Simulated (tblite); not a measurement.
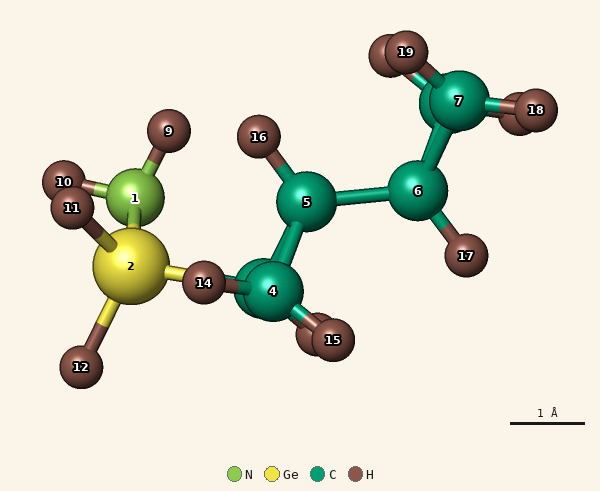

Figure 1. The structure as given in the input (ball-and-stick view, seen at a tilt; atoms are numbered from 1 in the order of the input). Sticks mark near contacts.

## C6H13GeN: geometry relaxation (part 1 of 3)

C6H13GeN, computed with GFN2-xTB geometry optimisation, gas phase (tblite 0.8.0).

It belongs to a series of runs on one base structure; here: constitutional isomer.

### The input
```
{"job": {"kind": "relax", "xc": "GFN2-xTB", "basis": "xTB"}, "charge": 0, "multiplicity": 1}
N      2.698000     1.434800     1.073300
Ge     2.558600    -0.163800     0.127200
C      0.786800    -0.920200     0.389700
C      0.265800    -1.717500    -0.805500
C     -0.270800    -0.324700    -0.535600
C     -1.685800    -0.285900     0.048000
C     -2.719600     0.383400    -0.839700
C     -2.170700     1.117600     0.384300
H      1.974700     2.074100     0.670600
H      3.617200     1.846500     0.846800
H      2.815900     0.094800    -1.370700
H      3.616600    -1.170000     0.674600
H      0.421500    -1.257000     1.393700
H      0.960600    -1.796400    -1.667100
H     -0.416000    -2.549900    -0.515000
H      0.073500     0.454000    -1.249100
H     -2.056800    -1.089000     0.719500
H     -3.753900    -0.012500    -0.704100
H     -2.353500     0.783200    -1.799700
H     -2.882200     1.161800     1.238300
H     -1.488700     1.953900     0.137700
```

The first line tells a small driver script what to run in tblite; the rest is the geometry in Å.

Run as:
```bash
OMP_NUM_THREADS=1 python <driver script> task.json out
```

### The program's output
```
step      E/eV     max force
  0    -659.72473    1.705
  1    -659.99867    1.195
  2    -660.21187    0.718
  3    -660.25691    0.447
  4    -660.29311    0.358
  5    -660.31735    0.403
  6    -660.33622    0.311
  7    -660.34558    0.286
  8    -660.35256    0.219
  9    -660.35745    0.166
 10    -660.36195    0.158
 11    -660.36693    0.164
 12    -660.37283    0.174
 13    -660.37869    0.158
 14    -660.38319    0.133
 15    -660.38583    0.086
 16    -660.38722    0.064
 17    -660.38801    0.063
 18    -660.38854    0.058
 19    -660.38907    0.055
 20    -660.38965    0.065
 21    -660.39015    0.048
 22    -660.39054    0.045
 23    -660.39091    0.045
 24    -660.39141    0.076
 25    -660.39205    0.089
 26    -660.39267    0.068
 27    -660.39316    0.054
 28    -660.39362    0.056
 29    -660.39422    0.069
 30    -660.39496    0.078
 31    -660.39565    0.066
 32    -660.39609    0.051
 33    -660.39637    0.044
 34    -660.39663    0.037
 35    -660.39689    0.047
 36    -660.39712    0.035
 37    -660.39732    0.038
 38    -660.39753    0.032
 39    -660.39777    0.043
 40    -660.39800    0.041
 41    -660.39819    0.028
 42    -660.39837    0.033
 43    -660.39862    0.050
 44    -660.39895    0.070
 45    -660.39932    0.063
 46    -660.39963    0.034
 47    -660.39989    0.033
 48    -660.40016    0.042
 49    -660.40045    0.050
 50    -660.40068    0.032
 51    -660.40082    0.030
 52    -660.40094    0.028
 53    -660.40111    0.046
 54    -660.40131    0.045
 55    -660.40151    0.029
 56    -660.40162    0.021
 57    -660.40170    0.024
 58    -660.40179    0.032
 59    -660.40190    0.027
 60    -660.40202    0.024
 61    -660.40213    0.024
 62    -660.40224    0.026
 63    -660.40235    0.027
 64    -660.40246    0.022
 65    -660.40256    0.022
 66    -660.40265    0.019
 67    -660.40272    0.022
 68    -660.40279    0.017
 69    -660.40285    0.024
 70    -660.40292    0.023
 71    -660.40300    0.026
 72    -660.40307    0.023
 73    -660.40314    0.022
 74    -660.40321    0.024
 75    -660.40331    0.020
 76    -660.40341    0.024
 77    -660.40352    0.023
 78    -660.40362    0.018
 79    -660.40371    0.023
 80    -660.40381    0.026
 81    -660.40390    0.022
 82    -660.40397    0.020
 83    -660.40404    0.018
 84    -660.40410    0.020
 85    -660.40418    0.022
 86    -660.40427    0.020
 87    -660.40438    0.024
 88    -660.40448    0.025
 89    -660.40457    0.022
 90    -660.40463    0.016
 91    -660.40468    0.016
 92    -660.40473    0.021
 93    -660.40479    0.020
 94    -660.40483    0.013
 95    -660.40487    0.011
 96    -660.40490    0.016
 97    -660.40494    0.021
 98    -660.40498    0.018
 99    -660.40501    0.012
100    -660.40503    0.012
101    -660.40505    0.016
102    -660.40510    0.023
103    -660.40516    0.023
104    -660.40520    0.014
105    -660.40523    0.012
106    -660.40526    0.014
107    -660.40529    0.016
108    -660.40534    0.017
109    -660.40538    0.014
110    -660.40542    0.012
111    -660.40545    0.014
112    -660.40549    0.016
113    -660.40553    0.013
114    -660.40556    0.012
115    -660.40559    0.011
116    -660.40562    0.014
117    -660.40567    0.019
118    -660.40576    0.024
119    -660.40588    0.026
120    -660.40599    0.024
121    -660.40605    0.017
122    -660.40610    0.015
123    -660.40613    0.016
124    -660.40619    0.018
125    -660.40626    0.020
126    -660.40630    0.016
127    -660.40632    0.010
128    -660.40634    0.013
129    -660.40636    0.015
130    -660.40639    0.015
131    -660.40643    0.020
132    -660.40647    0.021
133    -660.40652    0.019
134    -660.40656    0.015
135    -660.40661    0.017
136    -660.40666    0.016
137    -660.40670    0.019
138    -660.40676    0.026
139    -660.40684    0.026
140    -660.40693    0.024
141    -660.40701    0.019
142    -660.40708    0.016
143    -660.40713    0.015
144    -660.40718    0.023
145    -660.40724    0.030
146    -660.40733    0.028
147    -660.40743    0.021
148    -660.40747    0.012
149    -660.40750    0.009
```

### Trajectory as extended XYZ (Å, eV, eV/Å), 23 of the 150 frames kept, from step=0 to step=149
```
21
Properties=species:S:1:pos:R:3:forces:R:3 step=0 energy=-659.72473
N     2.6980    1.4348    1.0733   -0.0760   0.3560  -1.0950
Ge    2.5586   -0.1638    0.1272    0.5140  -0.2660   0.6550
C     0.7868   -0.9202    0.3897   -0.6820  -0.1660  -0.3650
C     0.2658   -1.7175   -0.8055   -0.0680   0.3790   0.5710
C    -0.2708   -0.3247   -0.5356   -0.2760  -1.4850   0.7920
C    -1.6858   -0.2859    0.0480    0.3100   1.3390  -0.7310
C    -2.7196    0.3834   -0.8397   -0.1260  -0.0040   0.9410
C    -2.1707    1.1176    0.3843   -0.5820  -0.6070  -0.3130
H     1.9747    2.0741    0.6706    0.8060  -0.4790   0.5980
H     3.6172    1.8465    0.8468   -0.6430  -0.0340   0.3360
H     2.8159    0.0948   -1.3707   -0.0670  -0.1800   0.2280
H     3.6166   -1.1700    0.6746   -0.2340   0.5440  -0.2720
H     0.4215   -1.2570    1.3937    0.5160   0.4420  -1.0160
H     0.9606   -1.7964   -1.6671   -0.7730  -0.4220   0.7070
H    -0.4160   -2.5499   -0.5150    0.8270   0.6090  -0.8010
H     0.0735    0.4540   -1.2491   -0.6910  -0.4340   0.6910
H    -2.0568   -1.0890    0.7195    0.7640   0.5120  -0.7200
H    -3.7539   -0.0125   -0.7041    0.9790   0.5620  -0.7500
H    -2.3535    0.7832   -1.7997   -0.7330  -0.5820   0.5320
H    -2.8822    1.1618    1.2383    0.9300   0.5120  -0.7050
H    -1.4887    1.9539    0.1377   -0.6950  -0.5940   0.7160
21
Properties=species:S:1:pos:R:3:forces:R:3 step=7 energy=-660.34558
N     2.7129    1.4132    1.0053    0.0200   0.0330   0.0320
Ge    2.5759   -0.1816    0.1411    0.0540   0.0340   0.1250
C     0.7954   -0.9145    0.3708   -0.0660  -0.1580  -0.0820
C     0.2630   -1.7272   -0.7800   -0.0320  -0.0020  -0.0480
C    -0.2903   -0.3685   -0.5060   -0.0770  -0.0220  -0.1200
C    -1.6734   -0.2394    0.0261   -0.0420  -0.0070   0.0320
C    -2.7298    0.3955   -0.8267   -0.0320   0.0890   0.0420
C    -2.1932    1.1213    0.3763   -0.0690   0.0360  -0.0580
H     1.9992    2.0727    0.7219   -0.0280   0.0110   0.0920
H     3.6047    1.8755    0.8933    0.0400   0.0200   0.0880
H     2.8068    0.0395   -1.3281    0.0410  -0.1250  -0.2540
H     3.6313   -1.1074    0.6639    0.1290   0.0760   0.0510
H     0.4774   -1.2301    1.3544    0.0790  -0.0020   0.0800
H     0.9037   -1.8550   -1.6426   -0.0420  -0.0130   0.0010
H    -0.3714   -2.5799   -0.5811    0.0580   0.0180   0.0580
H    -0.0167    0.4267   -1.1896    0.0280   0.0300  -0.1000
H    -1.9665   -1.0670    0.6591   -0.0640  -0.0100   0.0410
H    -3.7383    0.0060   -0.7889    0.0880   0.0320   0.0160
H    -2.4370    0.7441   -1.8084   -0.0410   0.0070   0.0840
H    -2.8301    1.2301    1.2438    0.0400  -0.0090  -0.0850
H    -1.5325    1.9628    0.2128   -0.0880  -0.0400   0.0020
21
Properties=species:S:1:pos:R:3:forces:R:3 step=14 energy=-660.38319
N     2.7236    1.4125    1.0090   -0.0270  -0.0160  -0.1010
Ge    2.5956   -0.1775    0.1228    0.0950   0.0400   0.0080
C     0.8023   -0.9221    0.3433    0.0270  -0.0350   0.0070
C     0.2475   -1.7397   -0.7933    0.0890  -0.0590   0.0780
C    -0.3042   -0.3813   -0.5227    0.0460  -0.0050   0.0290
C    -1.6826   -0.2330    0.0213   -0.0090   0.0370   0.0460
C    -2.7436    0.4058   -0.8226   -0.0290   0.0280   0.0010
C    -2.2029    1.1286    0.3742   -0.0520   0.0390  -0.0190
H     1.9962    2.0831    0.7916    0.0420  -0.0530   0.0470
H     3.6137    1.8923    0.9558   -0.0750  -0.0760   0.0220
H     2.8244   -0.0558   -1.3840    0.0410   0.0080   0.0680
H     3.7041   -1.0352    0.6921   -0.0890   0.0890  -0.0440
H     0.5217   -1.2294    1.3443   -0.0230   0.0020  -0.0540
H     0.8788   -1.8764   -1.6611   -0.0530   0.0040  -0.0240
H    -0.3624   -2.6019   -0.5625   -0.0040   0.0410   0.0190
H    -0.0292    0.4037   -1.2172    0.0080   0.0420  -0.0980
H    -1.9878   -1.0489    0.6608   -0.0230  -0.0880   0.0590
H    -3.7483    0.0138   -0.7828   -0.0020   0.0020   0.0190
H    -2.4576    0.7619   -1.7993   -0.0020   0.0230  -0.0490
H    -2.8393    1.2380    1.2390    0.0110  -0.0350   0.0140
H    -1.5590    1.9783    0.2084    0.0280   0.0140  -0.0290
21
Properties=species:S:1:pos:R:3:forces:R:3 step=20 energy=-660.38965
N     2.7192    1.4052    0.9957   -0.0230   0.0220   0.0190
Ge    2.6013   -0.1746    0.1142    0.0230  -0.0010  -0.0320
C     0.8130   -0.9221    0.3372   -0.0590   0.0280  -0.0020
C     0.2515   -1.7429   -0.7889   -0.0260  -0.0220  -0.0070
C    -0.3014   -0.3818   -0.5240   -0.0020  -0.0080   0.0200
C    -1.6821   -0.2300    0.0249    0.0150   0.0160  -0.0280
C    -2.7454    0.4092   -0.8217   -0.0070  -0.0340  -0.0040
C    -2.2068    1.1333    0.3718    0.0370  -0.0190   0.0340
H     1.9905    2.0810    0.8139    0.0050  -0.0080   0.0060
H     3.6102    1.8809    0.9748   -0.0290  -0.0160   0.0070
H     2.8431   -0.0692   -1.3859    0.0290   0.0280   0.0000
H     3.7091   -1.0075    0.6936    0.0070  -0.0160   0.0090
H     0.5263   -1.2289    1.3364    0.0150   0.0150  -0.0220
H     0.8628   -1.8816   -1.6699   -0.0040  -0.0090  -0.0090
H    -0.3609   -2.5991   -0.5483   -0.0110  -0.0120   0.0220
H    -0.0328    0.3941   -1.2355   -0.0040  -0.0030  -0.0010
H    -1.9916   -1.0489    0.6649    0.0270   0.0160  -0.0090
H    -3.7491    0.0170   -0.7776   -0.0230  -0.0170   0.0070
H    -2.4651    0.7668   -1.8003    0.0110   0.0020  -0.0230
H    -2.8388    1.2347    1.2403    0.0000   0.0130   0.0130
H    -1.5620    1.9815    0.2019    0.0200   0.0260   0.0000
21
Properties=species:S:1:pos:R:3:forces:R:3 step=27 energy=-660.39316
N     2.6991    1.3957    1.0024    0.0140   0.0120   0.0290
Ge    2.6070   -0.1731    0.1004   -0.0190  -0.0010  -0.0080
C     0.8143   -0.9149    0.3213    0.0180  -0.0210  -0.0100
C     0.2404   -1.7509   -0.7875   -0.0010   0.0110  -0.0240
C    -0.3040   -0.3834   -0.5372    0.0210   0.0120   0.0170
C    -1.6778   -0.2257    0.0212    0.0150  -0.0030   0.0140
C    -2.7478    0.4092   -0.8185    0.0150  -0.0150   0.0070
C    -2.1991    1.1370    0.3710    0.0000  -0.0010   0.0040
H     1.9772    2.0798    0.8285   -0.0230  -0.0230  -0.0170
H     3.5919    1.8660    0.9962    0.0180   0.0320   0.0250
H     2.8859   -0.0475   -1.3932   -0.0070   0.0050   0.0220
H     3.7100   -1.0028    0.6981   -0.0140  -0.0080  -0.0090
H     0.5357   -1.2136    1.3248    0.0090   0.0280   0.0000
H     0.8398   -1.8980   -1.6745    0.0080  -0.0520  -0.0110
H    -0.3693   -2.6028   -0.5218    0.0000   0.0180  -0.0230
H    -0.0371    0.3866   -1.2556   -0.0110  -0.0250  -0.0240
H    -1.9742   -1.0444    0.6666   -0.0230   0.0110   0.0070
H    -3.7498    0.0108   -0.7675    0.0040   0.0230   0.0060
H    -2.4698    0.7627   -1.8004   -0.0200  -0.0030   0.0090
H    -2.8248    1.2389    1.2443   -0.0010   0.0060   0.0070
H    -1.5564    1.9875    0.1987   -0.0010  -0.0080  -0.0200
21
Properties=species:S:1:pos:R:3:forces:R:3 step=34 energy=-660.39663
N     2.6842    1.3888    1.0243    0.0060  -0.0090  -0.0050
Ge    2.6154   -0.1648    0.0911   -0.0270  -0.0250  -0.0060
C     0.8232   -0.9118    0.2976    0.0220  -0.0010  -0.0020
C     0.2323   -1.7614   -0.7928    0.0120   0.0040   0.0140
C    -0.3020   -0.3869   -0.5540   -0.0060  -0.0030  -0.0220
C    -1.6686   -0.2221    0.0223   -0.0130  -0.0160  -0.0110
C    -2.7478    0.4065   -0.8098   -0.0060   0.0210   0.0040
C    -2.1880    1.1411    0.3714   -0.0070   0.0150  -0.0320
H     1.9574    2.0635    0.8340   -0.0210   0.0070   0.0010
H     3.5710    1.8708    1.0343    0.0110   0.0240   0.0220
H     2.9250   -0.0171   -1.3924   -0.0170   0.0080   0.0060
H     3.7022   -1.0072    0.6965    0.0140  -0.0130  -0.0030
H     0.5517   -1.1844    1.3106   -0.0100  -0.0170  -0.0040
H     0.8199   -1.9406   -1.6829    0.0020   0.0220   0.0150
H    -0.3853   -2.6009   -0.5073    0.0070  -0.0020   0.0050
H    -0.0464    0.3702   -1.2896   -0.0040  -0.0100  -0.0090
H    -1.9641   -1.0351    0.6753    0.0100  -0.0040   0.0060
H    -3.7507    0.0120   -0.7488    0.0080   0.0040   0.0180
H    -2.4817    0.7568   -1.7966   -0.0080  -0.0030   0.0190
H    -2.8069    1.2481    1.2498    0.0240  -0.0010  -0.0110
H    -1.5497    1.9917    0.1844    0.0020  -0.0010  -0.0050
21
Properties=species:S:1:pos:R:3:forces:R:3 step=41 energy=-660.39819
N     2.6780    1.3857    1.0293   -0.0130  -0.0120   0.0150
Ge    2.6185   -0.1651    0.0893   -0.0010   0.0190   0.0100
C     0.8251   -0.9097    0.2883    0.0050   0.0160   0.0060
C     0.2311   -1.7672   -0.7929    0.0190  -0.0060   0.0050
C    -0.3029   -0.3912   -0.5655   -0.0040  -0.0140  -0.0240
C    -1.6655   -0.2208    0.0179    0.0030  -0.0020   0.0010
C    -2.7521    0.4068   -0.8052    0.0040   0.0160   0.0100
C    -2.1774    1.1464    0.3644    0.0080   0.0000   0.0090
H     1.9425    2.0515    0.8399   -0.0050   0.0020   0.0060
H     3.5566    1.8823    1.0664   -0.0080  -0.0210  -0.0080
H     2.9303    0.0019   -1.3900   -0.0090  -0.0070  -0.0150
H     3.7034   -1.0162    0.6900   -0.0030   0.0100  -0.0100
H     0.5521   -1.1796    1.3015   -0.0120   0.0030   0.0130
H     0.8173   -1.9501   -1.6822    0.0030  -0.0020  -0.0100
H    -0.3848   -2.6041   -0.4970    0.0110  -0.0140  -0.0080
H    -0.0535    0.3549   -1.3140    0.0150   0.0080   0.0110
H    -1.9534   -1.0294    0.6802   -0.0070   0.0090  -0.0010
H    -3.7552    0.0158   -0.7281    0.0090   0.0050  -0.0020
H    -2.4947    0.7540   -1.7948   -0.0190  -0.0150  -0.0020
H    -2.7843    1.2551    1.2501    0.0020   0.0170   0.0080
H    -1.5399    1.9960    0.1694    0.0030  -0.0130  -0.0150
21
Properties=species:S:1:pos:R:3:forces:R:3 step=47 energy=-660.39989
N     2.6611    1.3789    1.0476   -0.0030  -0.0010  -0.0110
Ge    2.6165   -0.1602    0.0869   -0.0020   0.0110   0.0090
C     0.8251   -0.9061    0.2828   -0.0150  -0.0130  -0.0030
C     0.2388   -1.7754   -0.7928   -0.0180   0.0010  -0.0180
C    -0.3027   -0.3996   -0.5797   -0.0070  -0.0030   0.0160
C    -1.6610   -0.2187    0.0122   -0.0040  -0.0030   0.0010
C    -2.7572    0.4104   -0.7968   -0.0080  -0.0240  -0.0110
C    -2.1608    1.1537    0.3590    0.0150  -0.0050  -0.0150
H     1.9231    2.0414    0.8530    0.0070  -0.0060   0.0170
H     3.5357    1.8816    1.0960   -0.0070  -0.0200  -0.0070
H     2.9222    0.0163   -1.3943   -0.0080   0.0050   0.0100
H     3.7041   -1.0182    0.6743   -0.0080   0.0250  -0.0060
H     0.5416   -1.1706    1.2952    0.0210   0.0130   0.0070
H     0.8235   -1.9581   -1.6833    0.0200  -0.0080   0.0030
H    -0.3677   -2.6175   -0.4919   -0.0090   0.0060  -0.0080
H    -0.0507    0.3409   -1.3334   -0.0070  -0.0040   0.0110
H    -1.9469   -1.0196    0.6841    0.0000  -0.0120   0.0030
H    -3.7598    0.0239   -0.7019   -0.0190  -0.0140   0.0230
H    -2.5211    0.7441   -1.7957    0.0220   0.0220  -0.0030
H    -2.7521    1.2748    1.2545    0.0200   0.0110  -0.0230
H    -1.5207    1.9950    0.1416    0.0110   0.0170   0.0080
21
Properties=species:S:1:pos:R:3:forces:R:3 step=54 energy=-660.40131
N     2.6438    1.3704    1.0611    0.0000   0.0190   0.0150
Ge    2.6102   -0.1536    0.0831   -0.0180  -0.0280  -0.0310
C     0.8230   -0.9078    0.2757   -0.0090  -0.0150   0.0010
C     0.2400   -1.7848   -0.7964    0.0110  -0.0040   0.0160
C    -0.3048   -0.4096   -0.5922    0.0110   0.0090   0.0280
C    -1.6574   -0.2195    0.0083   -0.0110  -0.0110  -0.0150
C    -2.7613    0.4091   -0.7906   -0.0020   0.0040  -0.0020
C    -2.1413    1.1600    0.3477    0.0060  -0.0010   0.0090
H     1.9052    2.0340    0.8765   -0.0110   0.0100   0.0110
H     3.5169    1.8726    1.1209    0.0200   0.0090   0.0000
H     2.9134    0.0355   -1.3963   -0.0050   0.0150  -0.0010
H     3.7040   -1.0064    0.6606    0.0120   0.0020   0.0070
H     0.5428   -1.1596    1.2929   -0.0030  -0.0060  -0.0250
H     0.8342   -1.9702   -1.6808   -0.0150  -0.0060   0.0080
H    -0.3636   -2.6283   -0.4927   -0.0050   0.0150  -0.0120
H    -0.0546    0.3287   -1.3483   -0.0010  -0.0050  -0.0020
H    -1.9407   -1.0136    0.6891    0.0030  -0.0050   0.0120
H    -3.7646    0.0291   -0.6715    0.0040   0.0030  -0.0060
H    -2.5389    0.7387   -1.7942    0.0050  -0.0120  -0.0080
H    -2.7169    1.2971    1.2501   -0.0040   0.0050   0.0070
H    -1.4983    1.9951    0.1142    0.0130   0.0020  -0.0100
21
Properties=species:S:1:pos:R:3:forces:R:3 step=61 energy=-660.40213
N     2.6386    1.3698    1.0683    0.0040  -0.0020   0.0060
Ge    2.6054   -0.1494    0.0798   -0.0140  -0.0020  -0.0060
C     0.8217   -0.9134    0.2754   -0.0040  -0.0030  -0.0040
C     0.2390   -1.7895   -0.7966   -0.0010  -0.0110  -0.0010
C    -0.3052   -0.4143   -0.5924    0.0020  -0.0040  -0.0120
C    -1.6577   -0.2226    0.0082    0.0100   0.0060   0.0030
C    -2.7611    0.4089   -0.7893    0.0100  -0.0110   0.0050
C    -2.1302    1.1622    0.3424   -0.0090   0.0070  -0.0100
H     1.8981    2.0354    0.8982    0.0010  -0.0020   0.0030
H     3.5133    1.8702    1.1271    0.0010   0.0100  -0.0010
H     2.9005    0.0542   -1.4010   -0.0070   0.0020   0.0210
H     3.7085   -0.9949    0.6539    0.0000   0.0040  -0.0150
H     0.5394   -1.1649    1.2912    0.0070  -0.0050   0.0020
H     0.8347   -1.9784   -1.6787   -0.0090   0.0070  -0.0140
H    -0.3710   -2.6297   -0.4989    0.0000  -0.0120   0.0210
H    -0.0558    0.3213   -1.3509    0.0050   0.0130   0.0020
H    -1.9386   -1.0125    0.6957   -0.0060   0.0100  -0.0060
H    -3.7659    0.0348   -0.6624    0.0090   0.0080  -0.0060
H    -2.5420    0.7285   -1.7974    0.0030  -0.0080   0.0170
H    -2.6998    1.3116    1.2470   -0.0030  -0.0010  -0.0080
H    -1.4808    1.9897    0.0978    0.0020  -0.0040   0.0030
```

Timing: the GFN2-xTB geometry optimisation behind this (21 atoms in its input) took 1.1 s on one thread of Arm Neoverse V1, with a peak memory of 0.18 GiB. The host was shared with other jobs.
